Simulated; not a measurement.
# Layer-resolved density of states of C/Pt(111)

The density of states of C/Pt(111), projected onto the atoms of each layer (PBE, 6 × 6 k-points in the plane). Symbols along the top name the layers, the dashed line is the Fermi level. The brightest or darkest 1 % of values share one colour.

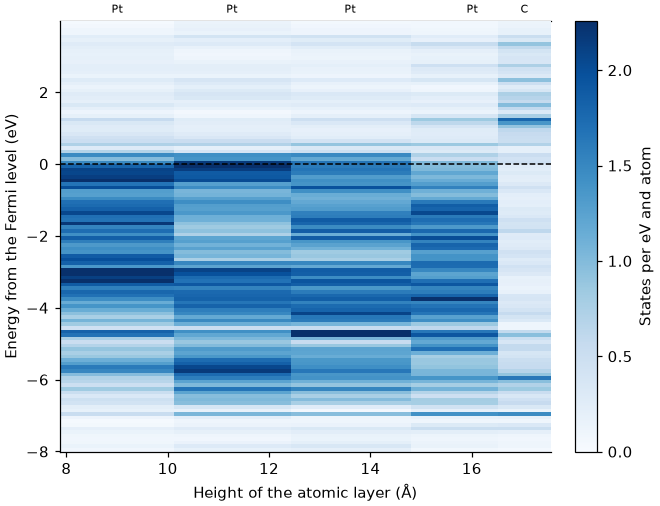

Within 1 eV of the Fermi level the Pt layer at 9.0 Å has the most states, 1.27 per eV and atom, and the C layer at 17.0 Å (one atom a cell, where full layers have four) the fewest, 0.38. There is one C atom to 26.6 Å² of surface. C sits on the upper face alone, in fcc hollows; whether it would rather sit elsewhere isn't told here. The lower face is bare. Spin–orbit coupling is left out.

Unless a measurement is named, the values are calculated.

Measured cost: 2.7 min on 4 threads of Arm Neoverse V1, shared host (relaxation of atoms and DOS, PBE, Pt16C, 17 atoms, k-mesh 6×6×1, cutoff 420 eV).
